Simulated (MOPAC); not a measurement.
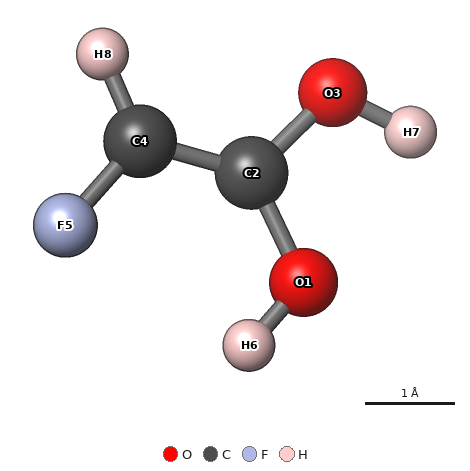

Fig. 1: The input geometry (ball-and-stick view, seen at a tilt; atoms are numbered from 1 in the order of the input). Bond lengths as drawn: C–C 1.34 Å, C–F 1.34 Å, C–H 1.08 Å, C–O 1.36 to 1.37 Å and H–O 0.99 to 1.00 Å.

## Run report: C2H3FO2, frequency calculation (part 1 of 2)

The run: frequency calculation of C2H3FO2. Method and program: PM6-D3, closed shell, dispersion D3 (MOPAC 23.2.5).

The geometry was optimised with PM6-D3.

### Input (run.mop)
```
PM6-D3 FORCE CHARGE=0 THERMO THREADS=1 AUX(PRECISION=6)
job C2H3FO2

O 0.637071 1 1.282292 1 0.099703 1
C 0.215417 1 -0.025127 1 0.158610 1
O 1.120216 1 -0.751410 1 0.870903 1
C -0.886778 1 -0.590245 1 -0.364516 1
F -1.728992 1 0.189282 1 -1.052328 1
H 0.019011 1 1.868851 1 -0.409064 1
H 1.872578 1 -0.164932 1 1.181318 1
H -1.184071 1 -1.624245 1 -0.296330 1
```

Run on 1 thread of Arm Neoverse N1, 54 GiB of memory available, shared host.

Launch command:
```bash
mopac run.mop
```

### Log
```
MOPAC v23.2.5
PM6-D3 CALCULATION RESULTS

 *  PM6-D3     - CORRECT DISPERSION USING D3 METHOD
 *
 *
 *
 *                 CHARGE ON SYSTEM = 0
 *
 *
 *
 *  FORCE      - FORCE CALCULATION SPECIFIED
 *  THREADS=1  - MULTI-THREADING NOT USED
 *  AUX        - OUTPUT AUXILIARY INFORMATION
 *  THERMO     - THERMODYNAMIC QUANTITIES TO BE CALCULATED
PM6-D3 FORCE CHARGE=0 THERMO THREADS=1 AUX(PRECISION=6)
 job C2H3FO2

   ATOM   CHEMICAL          X               Y               Z
  NUMBER   SYMBOL      (ANGSTROMS)     (ANGSTROMS)     (ANGSTROMS)

     1       O          0.63707100  *   1.28229200  *   0.09970300  *
     2       C          0.21541700  *  -0.02512700  *   0.15861000  *
     3       O          1.12021600  *  -0.75141000  *   0.87090300  *
     4       C         -0.88677800  *  -0.59024500  *  -0.36451600  *
     5       F         -1.72899200  *   0.18928200  *  -1.05232800  *
     6       H          0.01901100  *   1.86885100  *  -0.40906400  *
     7       H          1.87257800  *  -0.16493200  *   1.18131800  *
     8       H         -1.18407100  *  -1.62424500  *  -0.29633000  *

          CARTESIAN COORDINATES

    NO.       ATOM           X           Y           Z

     1         O          0.6371      1.2823      0.0997
     2         C          0.2154     -0.0251      0.1586
     3         O          1.1202     -0.7514      0.8709
     4         C         -0.8868     -0.5902     -0.3645
     5         F         -1.7290      0.1893     -1.0523
     6         H          0.0190      1.8689     -0.4091
     7         H          1.8726     -0.1649      1.1813
     8         H         -1.1841     -1.6242     -0.2963

           Empirical Formula: C2 H3 O2 F  =     8 atoms

      MOLECULAR POINT GROUP   :   Cs

      RHF CALCULATION, NO. OF DOUBLY OCCUPIED LEVELS = 15

          HEAT OF FORMATION =    -121.918305 KCALS/MOLE

          CARTESIAN COORDINATE DERIVATIVES

   NUMBER  ATOM         X            Y            Z

     1       O      0.004295    -0.010766     0.004933
     2       C     -0.002009    -0.046575    -0.012841
     3       O      0.060447    -0.010200    -0.004993
     4       C     -0.082554     0.035915     0.019306
     5       F      0.036294     0.003633    -0.003483
     6       H      0.015600     0.003486    -0.003153
     7       H     -0.020984     0.020236     0.005455
     8       H     -0.011089     0.004272    -0.005224

 DIPOLE           X         Y         Z       TOTAL
 POINT-CHG.    -0.587     0.732    -0.000     0.938
 HYBRID        -0.777    -0.040    -0.000     0.778
 SUM           -1.363     0.692    -0.000     1.529

          GRADIENT NORM =   0.13196

          MOLECULAR WEIGHT =   78.04

          ROTATIONAL CONSTANTS IN CM(-1)

          A =    0.35183906   B =    0.12866495   C =    0.09421223

           PRINCIPAL MOMENTS OF INERTIA IN UNITS OF 10**(-40)*GRAM-CM**2

          A =       79.5612   B =      217.5632   C =      297.1244

          ORIENTATION OF MOLECULE IN FORCE CALCULATION

    NO.       ATOM         X         Y         Z

     1          O      -1.3961    0.4498   -0.0000
     2          C      -0.0211    0.4498   -0.0000
     3          O       0.4226    1.7370   -0.0000
     4          C       0.8318   -0.5896    0.0002
     5          F       0.3194   -1.8255   -0.0000
     6          H      -1.7861   -0.4628   -0.0007
     7          H      -0.3525    2.3738    0.0006
     8          H       1.9091   -0.5487    0.0002

    FIRST DERIVATIVES WILL BE USED IN THE CALCULATION OF SECOND DERIVATIVES

          ESTIMATED TIME TO COMPLETE CALCULATION =        0.38 SECONDS

    FOR POINT-GROUP Cs   THERE ARE   2 UNIQUE SYMMETRY FUNCTIONS.

 STEP:   1 TIME =     0.00 SECS, INTEGRAL =      0.00 TIME LEFT: 172799.99
 STEP:   2 TIME =     0.01 SECS, INTEGRAL =      0.01 TIME LEFT: 172799.98
 STEP:   3 TIME =     0.00 SECS, INTEGRAL =      0.01 TIME LEFT: 172799.98
 STEP:   4 TIME =     0.01 SECS, INTEGRAL =      0.02 TIME LEFT: 172799.98
 STEP:   5 TIME =     0.00 SECS, INTEGRAL =      0.02 TIME LEFT: 172799.98
 STEP:   6 TIME =     0.01 SECS, INTEGRAL =      0.02 TIME LEFT: 172799.97
 STEP:   7 TIME =     0.01 SECS, INTEGRAL =      0.03 TIME LEFT: 172799.96
 STEP:   8 TIME =     0.00 SECS, INTEGRAL =      0.03 TIME LEFT: 172799.96
 STEP:   9 TIME =     0.01 SECS, INTEGRAL =      0.04 TIME LEFT: 172799.95
 STEP:  10 TIME =     0.00 SECS, INTEGRAL =      0.04 TIME LEFT: 172799.95
 STEP:  11 TIME =     0.01 SECS, INTEGRAL =      0.05 TIME LEFT: 172799.95
 STEP:  12 TIME =     0.00 SECS, INTEGRAL =      0.05 TIME LEFT: 172799.95
 STEP:  13 TIME =     0.01 SECS, INTEGRAL =      0.05 TIME LEFT: 172799.94
 STEP:  14 TIME =     0.01 SECS, INTEGRAL =      0.06 TIME LEFT: 172799.93
 STEP:  15 TIME =     0.01 SECS, INTEGRAL =      0.07 TIME LEFT: 172799.92
 STEP:  16 TIME =     0.00 SECS, INTEGRAL =      0.07 TIME LEFT: 172799.92
 STEP:  17 TIME =     0.01 SECS, INTEGRAL =      0.08 TIME LEFT: 172799.91
 STEP:  18 TIME =     0.00 SECS, INTEGRAL =      0.08 TIME LEFT: 172799.91
 STEP:  19 TIME =     0.01 SECS, INTEGRAL =      0.09 TIME LEFT: 172799.91
 STEP:  20 TIME =     0.00 SECS, INTEGRAL =      0.09 TIME LEFT: 172799.91
 STEP:  21 TIME =     0.01 SECS, INTEGRAL =      0.09 TIME LEFT: 172799.90
 STEP:  22 TIME =     0.00 SECS, INTEGRAL =      0.09 TIME LEFT: 172799.90
 STEP:  23 TIME =     0.01 SECS, INTEGRAL =      0.10 TIME LEFT: 172799.89
 STEP:  24 TIME =     0.00 SECS, INTEGRAL =      0.10 TIME LEFT: 172799.89

(To convert to Hartree/Bohr^2, multiply by (10^(-21) x N x a0^2)/(4.184 x 627.51) =  0.0642)

           FORCE MATRIX IN MILLIDYNES/ANGSTROM

                  O  1       C  2       O  3       C  4       F  5       H  6
 ------------------------------------------------------------------------------
     O    1   8.375819
     C    2   4.910095  17.606994
     O    3   1.518173   5.050863   8.638020
     C    4   1.020263   8.495063   1.099711  16.015654
     F    5   0.090367   1.032497   0.134883   6.554028   7.881359
     H    6   3.096739   0.970475   0.182663   0.100794   0.047440   3.668297
     H    7   0.075182   1.150274   3.162519   0.112840   0.049390   0.021794
     H    8   0.129814   0.729740   0.065169   3.461713   0.699817   0.019978

                  H  7       H  8
 ------------------------------
     H    7   3.759974
     H    8   0.016801   4.291581

          HEAT OF FORMATION =    -121.918305 KCALS/MOLE

          ZERO POINT ENERGY      28.841 KCAL/MOL

           NORMAL COORDINATE ANALYSIS (Total motion = 1 Angstrom)

   Root No.       1         2         3         4         5         6         7         8

                 1 A"      1 A'      2 A"      3 A"      2 A'      4 A"      3 A'      5 A"

                 217.5     224.8     271.6     349.5     428.3     522.8     559.4     748.3

           1   -0.0000   -0.0812    0.0000    0.0000   -0.0677    0.0000    0.0028   -0.0000
           2   -0.0000    0.1302    0.0000    0.0000   -0.0857    0.0000   -0.0689   -0.0000
           3    0.0152   -0.0000   -0.0509   -0.0288   -0.0000   -0.0880    0.0000    0.0145
           4   -0.0000   -0.0828    0.0000    0.0000   -0.0699   -0.0000    0.0018   -0.0000
           5   -0.0000   -0.0167    0.0000    0.0000    0.0083   -0.0000    0.0999   -0.0000
           6    0.0377   -0.0000   -0.0028   -0.0394   -0.0000    0.3366   -0.0000    0.0102
           7    0.0000    0.0390   -0.0000    0.0000    0.1120    0.0000    0.0545    0.0000
           8    0.0000   -0.0504   -0.0000    0.0000   -0.0685    0.0000    0.1108   -0.0000
           9   -0.0821    0.0000    0.0438   -0.0144    0.0000   -0.0838   -0.0000   -0.0008
          10   -0.0000   -0.0611    0.0000    0.0000   -0.0077    0.0000   -0.1214    0.0000
          11   -0.0000   -0.0005    0.0000    0.0000    0.0657    0.0000   -0.0092    0.0000
          12    0.1455   -0.0000   -0.0354   -0.0099   -0.0000   -0.0961   -0.0000   -0.1259
          13    0.0000    0.1328   -0.0000   -0.0000   -0.0039    0.0000    0.0202   -0.0000
          14    0.0000   -0.0733   -0.0000   -0.0000    0.0803   -0.0000   -0.0902   -0.0000
          15   -0.0927    0.0000    0.0117    0.0240   -0.0000   -0.0003    0.0000    0.0176
          16   -0.0000   -0.1670   -0.0000   -0.0000    0.0449    0.0000    0.1811   -0.0000
          17   -0.0000    0.1655   -0.0000   -0.0000   -0.1452    0.0000   -0.1571   -0.0000
          18    0.2990   -0.0000    0.6008    0.1664    0.0000   -0.0547    0.0000    0.0234
          19   -0.0000    0.1063    0.0000   -0.0001    0.2610   -0.0000    0.0663   -0.0000
          20   -0.0000    0.0255    0.0000   -0.0000    0.0844   -0.0000    0.1238   -0.0000
          21    0.0352    0.0000   -0.1839    0.6865    0.0000    0.1311    0.0000    0.0128
          22   -0.0000   -0.0575    0.0000    0.0000   -0.0119    0.0000   -0.1126   -0.0001
          23   -0.0000    0.1288    0.0000    0.0000    0.1157    0.0000   -0.0120   -0.0000
          24    0.2925   -0.0000   -0.0707   -0.0306   -0.0000   -0.2095   -0.0000    0.7948

   Root No.       9        10        11        12        13        14        15        16

                 4 A'      5 A'      6 A'      7 A'      8 A'      9 A'     10 A'     11 A'

                 989.2    1146.3    1181.2    1188.6    1359.6    1365.8    1816.7    2514.3

           1    0.1794   -0.0195   -0.0198    0.0069   -0.0509    0.0216    0.0347   -0.0232
           2   -0.0111    0.0361    0.0187    0.0147   -0.0404   -0.0082   -0.0097   -0.0417
           3    0.0000    0.0000    0.0000   -0.0000   -0.0000    0.0000   -0.0000    0.0000
           4   -0.0482    0.0428    0.0285   -0.0164    0.1435   -0.0370   -0.1762   -0.0099
           5    0.0130    0.0625   -0.0029    0.0187    0.1106    0.0505    0.2216   -0.0117
           6   -0.0000    0.0000    0.0000    0.0000    0.0000   -0.0000   -0.0000   -0.0000
           7   -0.0452   -0.0381    0.0181   -0.0392   -0.0197    0.0282    0.0145    0.0019
           8   -0.0860   -0.0732   -0.0084   -0.0123   -0.0569   -0.0356   -0.0327    0.0013
           9   -0.0000   -0.0000   -0.0000    0.0000   -0.0000    0.0000   -0.0000   -0.0000
          10   -0.1426   -0.0259   -0.0067    0.0730   -0.0179    0.0376    0.1133   -0.0007
          11    0.0325    0.0062   -0.0126    0.0311   -0.0054    0.1550   -0.1943    0.0017
          12   -0.0000   -0.0000   -0.0000    0.0000    0.0000    0.0000    0.0000   -0.0000
          13    0.0136    0.0169   -0.0117   -0.0324   -0.0014   -0.0256    0.0076   -0.0004
          14    0.0311    0.0125   -0.0016   -0.0578   -0.0071   -0.0731    0.0198   -0.0003
          15   -0.0000   -0.0000   -0.0000   -0.0000    0.0000   -0.0000    0.0000    0.0000
          16   -0.0251    0.3656    0.2083    0.1223   -0.3793   -0.0781   -0.0481    0.4651
          17    0.0968   -0.1824   -0.1150   -0.0580    0.2203    0.0492    0.0541    0.7543
          18   -0.0000    0.0000    0.0000   -0.0000   -0.0000   -0.0000   -0.0000    0.0001
          19    0.0612    0.0419   -0.2070    0.2724    0.0441   -0.2686   -0.2130   -0.0152
          20    0.0248    0.0159   -0.2038    0.2615    0.0274   -0.2667   -0.1005    0.0177
          21    0.0000    0.0000   -0.0000    0.0000    0.0000   -0.0000   -0.0000   -0.0000
          22   -0.1488   -0.0144   -0.0142    0.0551   -0.0136    0.0310    0.0885    0.0224
          23    0.2911   -0.2992    0.3694    0.2532    0.1766   -0.1582    0.0215   -0.0042
          24   -0.0000   -0.0000   -0.0000    0.0000    0.0000   -0.0000    0.0000   -0.0000

   Root No.      17        18

                12 A'     13 A'

                2543.8    2747.0

           1   -0.0002    0.0024
           2    0.0011    0.0008
           3    0.0000    0.0000
           4    0.0080   -0.0042
           5   -0.0174    0.0011
           6    0.0000   -0.0000
           7    0.0328    0.0004
           8   -0.0326   -0.0019
           9    0.0000   -0.0000
          10   -0.0010   -0.0676
          11    0.0048    0.0004
          12   -0.0000   -0.0000
          13    0.0001   -0.0020
          14    0.0004   -0.0011
          15   -0.0000   -0.0000
          16   -0.0066   -0.0106
          17   -0.0240   -0.0194
          18    0.0000    0.0000
          19   -0.5687   -0.0154
          20    0.6679    0.0183
          21   -0.0000   -0.0000
          22   -0.0261    0.8749
          23   -0.0004    0.0236
          24   -0.0000    0.0001

           MASS-WEIGHTED COORDINATE ANALYSIS (NORMAL COORDINATES)

   Root No.       1         2         3         4         5         6         7         8

                 1 A"      1 A'      2 A"      3 A"      2 A'      4 A"      3 A'      5 A"

                 217.5     224.8     271.6     349.5     428.3     522.8     559.4     748.3

           1   -0.0000   -0.3100    0.0000    0.0000   -0.2999    0.0000    0.0121   -0.0000
           2   -0.0000    0.4973    0.0000    0.0000   -0.3801    0.0000   -0.2953   -0.0000
           3    0.0713   -0.0000   -0.2902   -0.1553   -0.0000   -0.2643    0.0000    0.0632
           4   -0.0000   -0.2740    0.0000    0.0000   -0.2683   -0.0001    0.0067   -0.0000
           5   -0.0000   -0.0552    0.0000    0.0000    0.0318   -0.0000    0.3709   -0.0000
           6    0.1535   -0.0000   -0.0137   -0.1839   -0.0000    0.8762   -0.0000    0.0388
           7    0.0000    0.1490   -0.0000    0.0000    0.4965    0.0000    0.2334    0.0000
           8    0.0000   -0.1925   -0.0000    0.0000   -0.3039    0.0000    0.4749   -0.0000
           9   -0.3859    0.0000    0.2498   -0.0777    0.0000   -0.2519   -0.0000   -0.0035
          10   -0.0000   -0.2022    0.0000    0.0000   -0.0297    0.0000   -0.4507    0.0000
          11   -0.0000   -0.0017    0.0000    0.0000    0.2523    0.0000   -0.0342    0.0000
          12    0.5928   -0.0000   -0.1747   -0.0464   -0.0000   -0.2502   -0.0001   -0.4767
          13    0.0000    0.5525   -0.0000   -0.0000   -0.0187    0.0000    0.0944   -0.0000
          14    0.0000   -0.3051   -0.0000   -0.0000    0.3877   -0.0000   -0.4214   -0.0000
          15   -0.4750    0.0000    0.0728    0.1407   -0.0000   -0.0009    0.0000    0.0836
          16   -0.0000   -0.1600   -0.0001   -0.0000    0.0500    0.0000    0.1948   -0.0000
          17   -0.0000    0.1586   -0.0000   -0.0000   -0.1616    0.0000   -0.1690   -0.0000
          18    0.3528   -0.0000    0.8591    0.2250    0.0000   -0.0413    0.0000    0.0257
          19   -0.0000    0.1018    0.0000   -0.0001    0.2904   -0.0000    0.0713   -0.0000
          20   -0.0000    0.0244    0.0000   -0.0000    0.0939   -0.0000    0.1332   -0.0000
          21    0.0416    0.0000   -0.2629    0.9283    0.0000    0.0989    0.0000    0.0140
          22   -0.0000   -0.0551    0.0000    0.0000   -0.0132    0.0000   -0.1211   -0.0001
          23   -0.0000    0.1234    0.0000    0.0000    0.1288    0.0000   -0.0130   -0.0000
          24    0.3452   -0.0000   -0.1010   -0.0413   -0.0000   -0.1580   -0.0000    0.8715

   Root No.       9        10        11        12        13        14        15        16

                 4 A'      5 A'      6 A'      7 A'      8 A'      9 A'     10 A'     11 A'

                 989.2    1146.3    1181.2    1188.6    1359.6    1365.8    1816.7    2514.3

           1    0.6845   -0.1120   -0.1417    0.0421   -0.2347    0.1041    0.1066   -0.1017
           2   -0.0423    0.2080    0.1339    0.0901   -0.1860   -0.0397   -0.0300   -0.1831
           3    0.0000    0.0000    0.0000   -0.0000   -0.0000    0.0000   -0.0000    0.0000
           4   -0.1595    0.2135    0.1766   -0.0869    0.5730   -0.1547   -0.4698   -0.0377
           5    0.0430    0.3117   -0.0180    0.0991    0.4417    0.2112    0.5909   -0.0445
           6   -0.0000    0.0000    0.0000    0.0000    0.0000   -0.0000   -0.0000   -0.0000
           7   -0.1724   -0.2192    0.1292   -0.2399   -0.0910    0.1363    0.0446    0.0085
           8   -0.3280   -0.4218   -0.0599   -0.0751   -0.2622   -0.1717   -0.1005    0.0056
           9   -0.0000   -0.0000   -0.0000    0.0000   -0.0000    0.0000   -0.0000   -0.0000
          10   -0.4716   -0.1294   -0.0414    0.3869   -0.0715    0.1572    0.3020   -0.0027
          11    0.1074    0.0311   -0.0780    0.1649   -0.0214    0.6479   -0.5181    0.0066
          12   -0.0000   -0.0000   -0.0000    0.0001    0.0000    0.0000    0.0000   -0.0000
          13    0.0566    0.1063   -0.0908   -0.2160   -0.0070   -0.1345    0.0254   -0.0020
          14    0.1292    0.0786   -0.0125   -0.3852   -0.0359   -0.3843    0.0663   -0.0015
          15   -0.0000   -0.0000   -0.0000   -0.0000    0.0000   -0.0000    0.0000    0.0000
          16   -0.0240    0.5285    0.3738    0.1878   -0.4387   -0.0946   -0.0372    0.5119
          17    0.0928   -0.2636   -0.2064   -0.0891    0.2548    0.0596    0.0418    0.8302
          18   -0.0000    0.0000    0.0001   -0.0000   -0.0000   -0.0000   -0.0000    0.0001
          19    0.0586    0.0606   -0.3714    0.4183    0.0510   -0.3253   -0.1645   -0.0167
          20    0.0237    0.0230   -0.3656    0.4015    0.0317   -0.3230   -0.0776    0.0194
          21    0.0000    0.0000   -0.0000    0.0000    0.0000   -0.0000   -0.0000   -0.0000
          22   -0.1426   -0.0208   -0.0255    0.0846   -0.0157    0.0376    0.0683    0.0246
          23    0.2788   -0.4324    0.6629    0.3887    0.2042   -0.1916    0.0166   -0.0046
          24   -0.0000   -0.0000   -0.0000    0.0000    0.0000   -0.0000    0.0000   -0.0000

   Root No.      17        18

                12 A'     13 A'

                2543.8    2747.0

           1   -0.0010    0.0105
           2    0.0048    0.0033
           3    0.0001    0.0000
           4    0.0306   -0.0158
           5   -0.0666    0.0043
           6    0.0000   -0.0000
           7    0.1452    0.0019
           8   -0.1446   -0.0085
           9    0.0000   -0.0000
          10   -0.0037   -0.2574
          11    0.0184    0.0014
          12   -0.0000   -0.0000
          13    0.0002   -0.0098
          14    0.0018   -0.0055
          15   -0.0000   -0.0000
          16   -0.0073   -0.0117
          17   -0.0266   -0.0214
          18    0.0000    0.0000
          19   -0.6321   -0.0170
          20    0.7424    0.0202
          21   -0.0000   -0.0000
          22   -0.0291    0.9650
          23   -0.0005    0.0261
          24   -0.0000    0.0001

          DESCRIPTION OF VIBRATIONS

 VIBRATION          1    1A"         ATOM PAIR     ENERGY CONTRIBUTION    RADIAL
 FREQUENCY           217.49         C 4 -- F 5         +43.3% (132.0%)      0.0%
 TRANSITION DIPOLE   0.9768         C 2 -- C 4         +26.6% (103.5%)      0.0%
 TRAVEL (Ang.)       0.3303         C 4 -- H 8         +12.3% ( 70.3%)      0.0%
 REDUCED MASS        2.8423         C 2 -- O 3          +8.8% ( 59.6%)      0.0%
 EFFECTIVE MASS     18.7181
 FORCE CONSTANT      0.0792

 VIBRATION          2    1A'         ATOM PAIR     ENERGY CONTRIBUTION    RADIAL
 FREQUENCY           224.82         O 1 -- C 2         +24.7% (181.1%)      0.4%
 TRANSITION DIPOLE   0.3237         C 2 -- O 3         +19.8% (162.4%)      0.0%
 TRAVEL (Ang.)       0.2436         C 2 -- C 4         +16.8% (149.4%)      0.2%
 REDUCED MASS        5.0530         C 4 -- F 5         +13.7% (135.1%)      0.0%
 EFFECTIVE MASS     38.3364         O 1 -- H 6         +13.7% (134.9%)     46.5%
 FORCE CONSTANT      0.1505
```

The MOPAC run behind this (8 atoms in its input) needed 0.14 s of wall time on one thread of Arm Neoverse N1. The machine was shared with other jobs.
